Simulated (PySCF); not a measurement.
**Single-point calculation of NiO2 (charge −1)**

System: NiO2, charge −1, multiplicity 2.
Method: UKS-based PBE0, Ni def2-SVPD, O def2-SVPD; non-relativistic Hamiltonian; density fitting (PySCF 2.14.0).

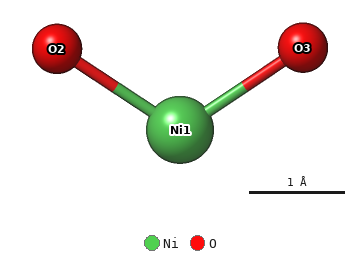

**Figure 1.** The structure (ball-and-stick view, seen at a tilt; atoms are numbered from 1 in the order of the input). Sticks mark near contacts.

**Input file**
```python
from pyscf import gto, scf, dft
mol = gto.M(atom='''
Ni     0.000000     0.000000     0.000000
O      1.294300     0.000000     0.906300
O     -1.294300     0.000000     0.906300''',
    basis={'Ni': 'def2-SVPD', 'O': 'def2-SVPD'},
    charge=-1, spin=1)
mf = dft.UKS(mol, xc='PBE0')
mf.grids.atom_grid = (50, 194)
aux = {'Ni': 'def2-universal-JKFIT', 'O': 'def2-universal-JKFIT'}
mf = mf.density_fit(auxbasis=aux)
mf.conv_tol = 1e-08
mf.diis_space = 10
mf.max_cycle = 60
mf.init_guess = 'minao'
mf.verbose = 4
mf.kernel()
```

The script is an equivalent of the set-up of the self-consistent field. The run itself was carried out by a driver, which started from the orbitals of the step before it where there was one and computed the further properties.

Run as:
```bash
OMP_NUM_THREADS=2 python axn.py task.json out
```

**Output**
```
init E= -1657.21363271806
  alpha nocc = 23  HOMO = 0.0490143669817688  LUMO = 0.126379148765907
  beta  nocc = 22  HOMO = 0.0458738349535088  LUMO = 0.0490143669817688
cycle= 1 E= -1633.86667262419  delta_E= 23.3  |g|= 4.69  |ddm|= 17.6
  alpha nocc = 23  HOMO = -1.44898214306114  LUMO = -1.42420740460289
  beta  nocc = 22  HOMO = -1.4648573132381  LUMO = -1.44921243776473
cycle= 2 E= -1619.61067811061  delta_E= 14.3  |g|= 5.84  |ddm|= 19.1
  alpha nocc = 23  HOMO = -1.02591202297379  LUMO = -1.01461684620548
  beta  nocc = 22  HOMO = -1.02656905796564  LUMO = -1.01556643827487
  HOMO = -1.02591202297  LUMO = -1.01556643827  gap/eV = 0.28152
cycle= 3 E= -1652.6650793384  delta_E= -33.1  |g|= 3.38  |ddm|= 7.75
  alpha nocc = 23  HOMO = -0.266720407782006  LUMO = -0.200622581498555
  beta  nocc = 22  HOMO = -0.261232072388621  LUMO = -0.21269733139352
  HOMO = -0.261232072389  LUMO = -0.212697331394  gap/eV = 1.32070
cycle= 4 E= -1657.37956905535  delta_E= -4.71  |g|= 1.29  |ddm|= 1.99
  alpha nocc = 23  HOMO = -0.191492285615954  LUMO = -0.0535900406968342
  beta  nocc = 22  HOMO = -0.16255612349953  LUMO = -0.0722741697202656
  HOMO = -0.1625561235  LUMO = -0.0722741697203  gap/eV = 2.45670
cycle= 5 E= -1657.22879802184  delta_E= 0.151  |g|= 1.56  |ddm|= 0.465
  alpha nocc = 23  HOMO = -0.158929518092362  LUMO = -0.0214102761978419
  beta  nocc = 22  HOMO = -0.134887058897449  LUMO = -0.0429824648917627
  HOMO = -0.134887058897  LUMO = -0.0429824648918  gap/eV = 2.50085
cycle= 6 E= -1657.37609554876  delta_E= -0.147  |g|= 1.41  |ddm|= 0.121
  alpha nocc = 23  HOMO = -0.0446709405458954  LUMO = 0.107540721977066
  beta  nocc = 22  HOMO = -0.0385464180306226  LUMO = 0.0790979447000595
  HOMO = -0.0385464180306  LUMO = 0.0790979447001  gap/eV = 3.20127
cycle= 7 E= -1657.97434403063  delta_E= -0.598  |g|= 0.295  |ddm|= 0.657
  alpha nocc = 23  HOMO = -0.0491661724385022  LUMO = 0.124985323059709
  beta  nocc = 22  HOMO = -0.0407011116272742  LUMO = 0.101693199616522
  HOMO = -0.0407011116273  LUMO = 0.101693199617  gap/eV = 3.87475
cycle= 8 E= -1658.00983039549  delta_E= -0.0355  |g|= 0.0933  |ddm|= 0.269
  alpha nocc = 23  HOMO = -0.0363986567249962  LUMO = 0.135124201512592
  beta  nocc = 22  HOMO = -0.0254385441117181  LUMO = 0.124167296566058
  HOMO = -0.0254385441117  LUMO = 0.124167296566  gap/eV = 4.07098
cycle= 9 E= -1658.01149440041  delta_E= -0.00166  |g|= 0.0927  |ddm|= 0.116
  alpha nocc = 23  HOMO = -0.0476458790190248  LUMO = 0.130882621016432
  beta  nocc = 22  HOMO = -0.0374032138504433  LUMO = 0.111886522614349
  HOMO = -0.0374032138504  LUMO = 0.111886522614  gap/eV = 4.06238
cycle= 10 E= -1658.01375885528  delta_E= -0.00226  |g|= 0.0518  |ddm|= 0.0585
  alpha nocc = 23  HOMO = -0.0501748331222034  LUMO = 0.128771046046422
  beta  nocc = 22  HOMO = -0.0387740900514047  LUMO = 0.112500862410883
  HOMO = -0.0387740900514  LUMO = 0.112500862411  gap/eV = 4.11640
cycle= 11 E= -1658.01467038457  delta_E= -0.000912  |g|= 0.0125  |ddm|= 0.0475
  alpha nocc = 23  HOMO = -0.0518333415111139  LUMO = 0.127373556133402
  beta  nocc = 22  HOMO = -0.039927022617807  LUMO = 0.112025798469972
  HOMO = -0.0399270226178  LUMO = 0.11202579847  gap/eV = 4.13485
cycle= 12 E= -1658.01475953131  delta_E= -8.91e-05  |g|= 0.00248  |ddm|= 0.0174
  alpha nocc = 23  HOMO = -0.0517559612311977  LUMO = 0.127695380376714
  beta  nocc = 22  HOMO = -0.0396541891756619  LUMO = 0.112591237643562
  HOMO = -0.0396541891757  LUMO = 0.112591237644  gap/eV = 4.14281
cycle= 13 E= -1658.01477835537  delta_E= -1.88e-05  |g|= 0.0029  |ddm|= 0.00896
  alpha nocc = 23  HOMO = -0.0520591994593893  LUMO = 0.127742381223112
  beta  nocc = 22  HOMO = -0.0397001097289297  LUMO = 0.112957770119672
  HOMO = -0.0397001097289  LUMO = 0.11295777012  gap/eV = 4.15403
cycle= 14 E= -1658.01479451485  delta_E= -1.62e-05  |g|= 0.000769  |ddm|= 0.0126
  alpha nocc = 23  HOMO = -0.0521041303019816  LUMO = 0.127785252683678
  beta  nocc = 22  HOMO = -0.0398118037985772  LUMO = 0.112944147867683
  HOMO = -0.0398118037986  LUMO = 0.112944147868  gap/eV = 4.15670
cycle= 15 E= -1658.01479710862  delta_E= -2.59e-06  |g|= 0.00052  |ddm|= 0.004
  alpha nocc = 23  HOMO = -0.0520461074281915  LUMO = 0.127884341222444
  beta  nocc = 22  HOMO = -0.039858120204108  LUMO = 0.112948765189812
  HOMO = -0.0398581202041  LUMO = 0.11294876519  gap/eV = 4.15809
cycle= 16 E= -1658.01479781377  delta_E= -7.05e-07  |g|= 0.000933  |ddm|= 0.00226
  alpha nocc = 23  HOMO = -0.0519555688199844  LUMO = 0.128031315478681
  beta  nocc = 22  HOMO = -0.039922464738226  LUMO = 0.112956901491976
  HOMO = -0.0399224647382  LUMO = 0.112956901492  gap/eV = 4.16006
cycle= 17 E= -1658.01479887472  delta_E= -1.06e-06  |g|= 0.000102  |ddm|= 0.00309
  alpha nocc = 23  HOMO = -0.0519025255650556  LUMO = 0.12809901514737
  beta  nocc = 22  HOMO = -0.0399415372656249  LUMO = 0.112985358525701
  HOMO = -0.0399415372656  LUMO = 0.112985358526  gap/eV = 4.16135
cycle= 18 E= -1658.01479895002  delta_E= -7.53e-08  |g|= 9.07e-05  |ddm|= 0.00106
  alpha nocc = 23  HOMO = -0.0518997643463086  LUMO = 0.128096988633834
  beta  nocc = 22  HOMO = -0.0399589123285372  LUMO = 0.112980951570663
  HOMO = -0.0399589123285  LUMO = 0.112980951571  gap/eV = 4.16171
cycle= 19 E= -1658.01479895842  delta_E= -8.4e-09  |g|= 2.36e-05  |ddm|= 0.000261
  alpha nocc = 23  HOMO = -0.0518948743801664  LUMO = 0.128098383894369
  beta  nocc = 22  HOMO = -0.0399587907993221  LUMO = 0.112983948782626
  HOMO = -0.0399587907993  LUMO = 0.112983948783  gap/eV = 4.16178
```

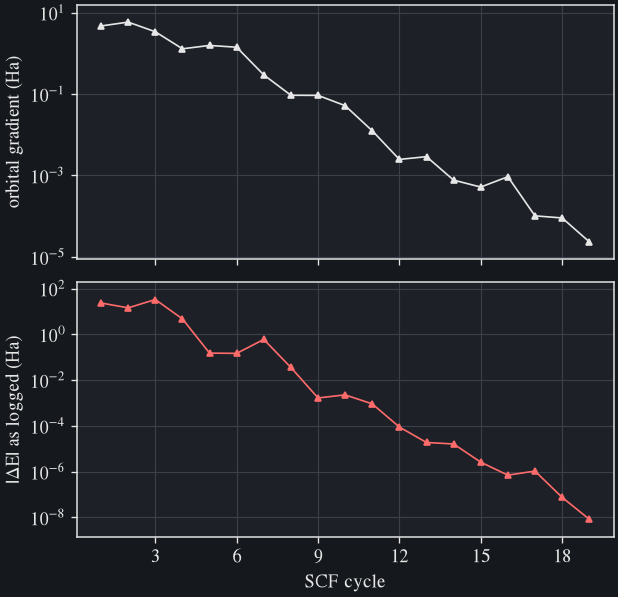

**Figure 2.** Convergence of the self-consistent field: orbital gradient and size of the energy change against the SCF cycle. The residual falls almost steadily, with no more than small rises.

```
Extra cycle  E= -1658.01479895765  delta_E= 7.74e-10  |g|= 8.47e-05  |ddm|= 8.04e-05
converged SCF energy = -1658.01479895765  <S^2> = 0.77146567  2S+1 = 2.0213517
```

**Key numbers**

```json
{"quantity": "outcome", "value": "converged"}
{"quantity": "SCF energy", "value": "−1658.014799 hartree"}
{"quantity": "hardware", "value": "2 CPU threads, shared host"}
{"quantity": "wall time", "value": "26 s (CPU time 53 s)"}
```
